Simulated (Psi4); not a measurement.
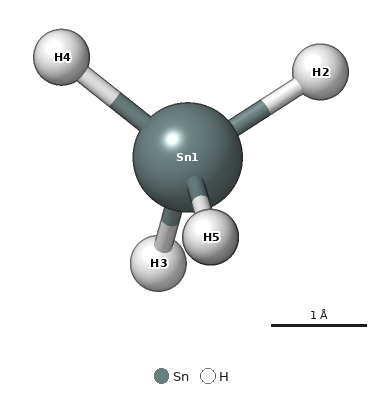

**Figure 1.** The structure as given in the input (ball-and-stick view, seen at a tilt; atoms are numbered from 1 in the order of the input). Sticks mark near contacts.

## Excited-state calculation, with input and output: SnH$_{4}$ (part 1 of 2)

System: SnH$_{4}$, SMILES [SnH4].
Method: EOM-CCSD/def2-TZVP, RHF, core potentials def2 (Psi4 1.11).

The geometry comes from this level: PBE0-D4/def2-TZVP.

The program's output
```
Psi4 1.11 release

   => Loading Basis Set <=

    Name: DEF2-TZVP
    Role: ORBITAL
    Keyword: BASIS

    !!!  WARNING: ECP capability is in beta. Please check occupations closely.  !!!

         ---------------------------------------------------------
                                   SCF
                              RHF Reference
                        1 Threads,   1525 MiB Core
         ---------------------------------------------------------

  ==> Geometry <==

    Molecular point group: c1
    Full point group: C1

    Geometry (in Angstrom), charge = 0, multiplicity = 1:

       Center              X                  Y                   Z               Mass
    ------------   -----------------  -----------------  -----------------  -----------------
         SN           0.000001219797     0.000000569239     0.000001707716   119.902201630000
         H            0.823891219797    -0.853489430761     1.222901707716     1.007825032230
         H           -1.563638780203     0.403410569239     0.543101707716     1.007825032230
         H           -0.116838780203    -0.974619430761    -1.392528292284     1.007825032230
         H            0.856441219797     1.424630569239    -0.373678292284     1.007825032230

  Running in c1 symmetry.

  Rotational constants: A =      2.16125  B =      2.16104  C =      2.16051 [cm^-1]
  Rotational constants: A =  64792.60171  B =  64786.46286  C =  64770.59466 [MHz]
  Nuclear repulsion =   28.473969965174199

  Charge       = 0
  Multiplicity = 1
  Electrons    = 26
  Nalpha       = 13
  Nbeta        = 13

  ==> Algorithm <==

  SCF Algorithm Type is PK.
  DIIS enabled.
  MOM disabled.
  Fractional occupation disabled.
  Guess Type is SAD.
  Energy threshold   = 1.00e-08
  Density threshold  = 1.00e-08
  Integral threshold = 1.00e-12

  ==> Primary Basis <==

  Basis Set: DEF2-TZVP
    Blend: DEF2-TZVP
    Number of shells: 32
    Number of basis functions: 74
    Number of Cartesian functions: 83
    Spherical Harmonics?: true
    Max angular momentum: 3

  Core potential: DEF2-TZVP
    Number of shells: 4
    Number of ECP primitives: 18
    Number of ECP core electrons: 28
    Max angular momentum: 3

  ==> Integral Setup <==

  Using in-core PK algorithm.
   Calculation information:
      Number of atoms:                   5
      Number of AO shells:              32
      Number of primitives:             53
      Number of atomic orbitals:        83
      Number of basis functions:        74

      Integral cutoff                 1.00e-12
      Number of threads:                 1

  Performing in-core PK
  Using 7703400 doubles for integral storage.
  We computed 139500 shell quartets total.
  Whereas there are 139656 unique shell quartets.

  ==> DiskJK: Disk-Based J/K Matrices <==

    J tasked:                  Yes
    K tasked:                  Yes
    wK tasked:                  No
    Memory [MiB]:             1144
    Schwarz Cutoff:          1E-12

  Minimum eigenvalue in the overlap matrix is 3.9731274821E-03.
  Reciprocal condition number of the overlap matrix is 8.5643346941E-04.
    Using symmetric orthogonalization.

  ==> Pre-Iterations <==

  SCF Guess: Superposition of Atomic Densities via on-the-fly atomic UHF (no occupation information).

 WARNING: Atomic UHF is not converging! Try casting from a smaller basis or call Rob at CCMST.
   -------------------------
    Irrep   Nso     Nmo
   -------------------------
     A         74      74
   -------------------------
    Total      74      74
   -------------------------

  ==> Iterations <==

                        Total Energy        Delta E     RMS |[F,P]|

   @RHF iter SAD:  -214.00231059311747   -2.14002e+02   0.00000e+00
   @RHF iter   1:  -215.59816903763306   -1.59586e+00   4.67100e-03 DIIS/ADIIS
   @RHF iter   2:  -215.63575771854011   -3.75887e-02   2.39357e-03 DIIS/ADIIS
   @RHF iter   3:  -215.64351947527680   -7.76176e-03   1.30045e-04 DIIS/ADIIS
   @RHF iter   4:  -215.64360205597760   -8.25807e-05   3.07106e-05 DIIS
   @RHF iter   5:  -215.64360768804875   -5.63207e-06   4.47651e-06 DIIS
   @RHF iter   6:  -215.64360787109393   -1.83045e-07   1.03898e-06 DIIS
   @RHF iter   7:  -215.64360787604707   -4.95314e-09   2.24146e-07 DIIS
   @RHF iter   8:  -215.64360787644625   -3.99183e-10   3.63935e-08 DIIS
   @RHF iter   9:  -215.64360787646180   -1.55467e-11   6.92512e-09 DIIS
  Energy and wave function converged.

  ==> Post-Iterations <==

    Orbital Energies [Eh]
    ---------------------

    Doubly Occupied:

       1A     -5.858743     2A     -4.047844     3A     -4.047841
       4A     -4.047840     5A     -1.317270     6A     -1.317269
       7A     -1.317268     8A     -1.310645     9A     -1.310641
      10A     -0.680175    11A     -0.447599    12A     -0.447584
      13A     -0.447547

    Virtual:

      14A      0.106058    15A      0.106082    16A      0.106091
      17A      0.149130    18A      0.199017    19A      0.199028
      20A      0.199033    21A      0.276899    22A      0.276905
      23A      0.334416    24A      0.403951    25A      0.403976
      26A      0.403986    27A      0.536513    28A      0.589675
      29A      0.589719    30A      0.589737    31A      0.867092
      32A      0.867097    33A      0.867112    34A      0.884494
      35A      0.884498    36A      0.884500    37A      1.081279
      38A      1.081333    39A      1.081470    40A      1.162576
      41A      1.320998    42A      1.321003    43A      1.412945
      44A      1.412961    45A      1.412968    46A      1.907780
      47A      1.907933    48A      1.907994    49A      1.960081
      50A      1.960224    51A      2.027375    52A      2.027477
      53A      2.027517    54A      2.268320    55A      2.515677
      56A      2.526967    57A      2.527011    58A      2.527130
      59A      2.695102    60A      2.695125    61A      2.695150
      62A      2.700044    63A      2.700113    64A      2.700139
      65A      3.016789    66A      3.115686    67A      3.115703
      68A      3.115752    69A      3.978694    70A     37.039491
      71A     37.516491    72A     37.516545    73A     37.516567
      74A    114.107771

    Final Occupation by Irrep:
              A
    DOCC [    13 ]
    NA   [    13 ]
    NB   [    13 ]

  @RHF Final Energy:  -215.64360787646180

   => Energetics <=

    Nuclear Repulsion Energy =             28.4739699651741986
    One-Electron Energy =                -435.0386241227305391
    Two-Electron Energy =                 190.9210462810945330
    Total Energy =                       -215.6436078764618003

Computation Completed

Properties will be evaluated at   0.000000,   0.000000,   0.000000 [a0]

Properties computed using the SCF density matrix

 Multipole Moments:

 ------------------------------------------------------------------------------------
     Multipole            Electronic (a.u.)      Nuclear  (a.u.)        Total (a.u.)
 ------------------------------------------------------------------------------------

 L = 1.  Multiply by 2.5417464519 to convert [e a0] to [Debye]
 Dipole X            :          0.0002978           -0.0002235            0.0000743
 Dipole Y            :          0.0001416           -0.0001043            0.0000373
 Dipole Z            :          0.0004198           -0.0003129            0.0001069
 Magnitude           :                                                    0.0001354

 ------------------------------------------------------------------------------------

	total time  =          1 seconds =       0.02 minutes
 MINTS: Wrapper to libmints.

   Calculation information:
      Number of threads:                 1
      Number of atoms:                   5
      Number of AO shells:              32
      Number of SO shells:              32
      Number of primitives:             53
      Number of atomic orbitals:        83
      Number of basis functions:        74

      Number of irreps:                  1
      Integral cutoff                 1.00e-12
      Number of functions per irrep: [  74 ]

 OEINTS: Overlap, kinetic, potential, dipole, and quadrupole integrals
         stored in file 35.

      Computing two-electron integrals...done
      Computed 3121589 non-zero two-electron integrals.
        Stored in file 33.

	Wfn Parameters:
	--------------------
	Wavefunction         = CCSD
	Number of irreps     = 1
	Number of MOs        = 74
	Number of active MOs = 70
	AO-Basis             = NONE
	Semicanonical        = false
	Reference            = RHF
	Print Level          = 1

	IRREP	# MOs	# FZDC	# DOCC	# SOCC	# VIRT	# FZVR
	-----	-----	------	------	------	------	------
	 A	   74	    4	    9	    0	    61	    0
	Transforming integrals...
	IWL integrals will be deleted.
	(OO|OO)...
	Presorting SO-basis two-electron integrals.
	Sorting File: SO Ints (nn|nn) nbuckets = 1
	Constructing frozen core operators
	Starting first half-transformation.
	Sorting half-transformed integrals.
	First half integral transformation complete.
	Starting second half-transformation.
	Two-electron integral transformation complete.
	(OO|OV)...
	Starting second half-transformation.
	Two-electron integral transformation complete.
	(OO|VV)...
	Starting second half-transformation.
	Two-electron integral transformation complete.
	(OV|OO)...
	Starting first half-transformation.
	Sorting half-transformed integrals.
	First half integral transformation complete.
	Starting second half-transformation.
	Two-electron integral transformation complete.
	(OV|OV)...
	Starting second half-transformation.
	Two-electron integral transformation complete.
	(OV|VV)...
	Starting second half-transformation.
	Two-electron integral transformation complete.
	(VV|OO)...
	Starting first half-transformation.
	Sorting half-transformed integrals.
	First half integral transformation complete.
	Starting second half-transformation.
	Two-electron integral transformation complete.
	(VV|OV)...
	Starting second half-transformation.
	Two-electron integral transformation complete.
	(VV|VV)...
	Starting second half-transformation.
	Two-electron integral transformation complete.
	Frozen core energy     =   -154.28768831914047

	Size of irrep 0 of <ab|cd> integrals:     13.846 (MW) /    110.767 (MB)
	Total:                                    13.846 (MW) /    110.767 (MB)

	Size of irrep 0 of <ia|bc> integrals:      2.043 (MW) /     16.343 (MB)
	Total:                                     2.043 (MW) /     16.343 (MB)

	Size of irrep 0 of tijab amplitudes:       0.301 (MW) /      2.411 (MB)
	Total:                                     0.301 (MW) /      2.411 (MB)

	Nuclear Rep. energy          =     28.47396996517420
	SCF energy                   =   -215.64360787646180
	One-electron energy          =   -162.46778291502412
	Two-electron energy          =     72.63789339252797
	Reference energy             =   -215.64360787646243

	total time  =          1 seconds =       0.02 minutes
            **************************
            *                        *
            *        CCENERGY        *
            *                        *
            **************************

    Nuclear Rep. energy (wfn)     =   28.473969965174199
    SCF energy          (wfn)     = -215.643607876461800
    Reference energy    (file100) = -215.643607876462426

    Input parameters:
    -----------------
    Wave function   =     CCSD
    Reference wfn   =     RHF
    Brueckner       =     No
    Memory (Mbytes) =     1600.0
    Maxiter         =     50
    R_Convergence   =     1.0e-07
    E_Convergence   =     1.0e-06
    Restart         =     Yes
    DIIS            =     Yes
    AO Basis        =     NONE
    ABCD            =     NEW
    Cache Level     =     2
    Cache Type      =     LOW
    Print Level     =     1
    Num. of threads =     1
    # Amps to Print =     10
    Print MP2 Amps? =     No
    Analyze T2 Amps =     No
    Print Pair Ener =     No
    Local CC        =     No
    SCS-MP2         =     False
    SCSN-MP2        =     False
    SCS-CCSD        =     False

MP2 correlation energy -0.3352744991758751
                Solving CC Amplitude Equations
                ------------------------------
  Iter             Energy              RMS        T1Diag      D1Diag    New D1Diag    D2Diag
  ----     ---------------------    ---------   ----------  ----------  ----------   --------
     0        -0.335274499175875    0.000e+00    0.000000    0.000000    0.000000    0.117459
     1        -0.341344714549395    6.497e-02    0.009837    0.020898    0.020898    0.137886
     2        -0.353382291949804    2.198e-02    0.012156    0.027023    0.027023    0.148911
     3        -0.354078487977784    7.506e-03    0.013756    0.030029    0.030029    0.151647
     4        -0.353997093373582    2.020e-03    0.014191    0.030724    0.030724    0.152068
     5        -0.354014521735122    4.577e-04    0.014266    0.030728    0.030728    0.152058
     6        -0.354007667555488    1.399e-04    0.014289    0.030710    0.030710    0.152045
     7        -0.354007555522802    2.890e-05    0.014292    0.030699    0.030699    0.152045
     8        -0.354007806713402    7.398e-06    0.014292    0.030695    0.030695    0.152046
     9        -0.354007716734347    2.121e-06    0.014292    0.030694    0.030694    0.152046
    10        -0.354007744121089    7.099e-07    0.014292    0.030693    0.030693    0.152045
    11        -0.354007746692397    1.735e-07    0.014292    0.030693    0.030693    0.152045
    12        -0.354007752041185    3.582e-08    0.014292    0.030693    0.030693    0.152045

    Iterations converged.

    Largest TIA Amplitudes:
              5   3         0.0268184850
              8   4         0.0189740154
              6   6         0.0189431697
              7   5        -0.0188386984
              8   0         0.0162324545
              7   1        -0.0162183491
              6   2         0.0162141114
              5  13         0.0134186233
              4  27        -0.0085779924
              3  28        -0.0085778523

    Largest TIjAb Amplitudes:
      8   8   3   3        -0.0260822173
      7   7   3   3        -0.0260819061
      6   6   3   3        -0.0260815210
      8   8   8   8        -0.0200141233
      7   7   5   5        -0.0195859586
      6   6   6   6        -0.0194006228
      8   8   4   4        -0.0192258824
      6   6   7   7        -0.0182220018
      5   5   3   3        -0.0180718276
      6   6   9   9        -0.0180650191

    SCF energy       (wfn)                    = -215.643607876461800
    Reference energy (file100)                = -215.643607876462426

    Opposite-spin MP2 correlation energy      =   -0.236699645829830
    Same-spin MP2 correlation energy          =   -0.098574853346045
    Singles MP2 correlation energy            =   -0.000000000000000
    MP2 correlation energy                    =   -0.335274499175875
      * MP2 total energy                      = -215.978882375638307

    Opposite-spin CCSD correlation energy     =   -0.260001799170398
    Same-spin CCSD correlation energy         =   -0.094005952870787
    Singles CCSD correlation energy           =    0.000000000000000
    CCSD correlation energy                   =   -0.354007752041185
      * CCSD total energy                     = -215.997615628503610

			**************************
			*                        *
			*         CCHBAR         *
			*                        *
			**************************

	**********************************************************
	*  CCEOM: An Equation of Motion Coupled Cluster Program  *
	**********************************************************

	Nuclear Rep. energy (wfn)     =   28.473969965174199
	SCF energy          (wfn)     = -215.643607876461800
	Reference energy    (file100) = -215.643607876462426
	CCSD energy         (file100) =   -0.354007752041185

	Input parameters:
	-----------------
	Reference wfn   =     RHF
	Reference EOM wfn=     RHF
	Memory (Mbytes) =  1600.0
	ABCD            =     NEW
	Cache Level     =    2
	Cache Type      =     LRU
	Num. of threads =     1
	Local CC        =     No

	CCEOM parameters:
	-----------------
	States sought per irrep     = A 2,
	Max. number of iterations   =    80
	Vectors stored per root     =    12
	Print HbarSS iterations?    =     0
	Excitation range for HBarSS =     2
	Eigenvalue tolerance        = 1.0e-06
	Eigenvalue toleranceSS      = 1.0e-06
	Residual vector tolerance   = 1.0e-06
	Residual vector toleranceSS = 1.0e-06
	Complex tolerance           = 1.0e-12
	Root for properties         =     2
	Sym of state for properties =      A
	Guess vectors taken from    = SINGLES
	Restart EOM CC3             = NO
	Collapse with last vector   = YES
```

The Psi4 run behind this (5 atoms in its input) took 16 s (wall time) on one thread of AMD EPYC 9R45 (Zen 5). The command was `psi4 -i job.in -o job.out -n 1`. The host was shared with other jobs, which can slow a run.
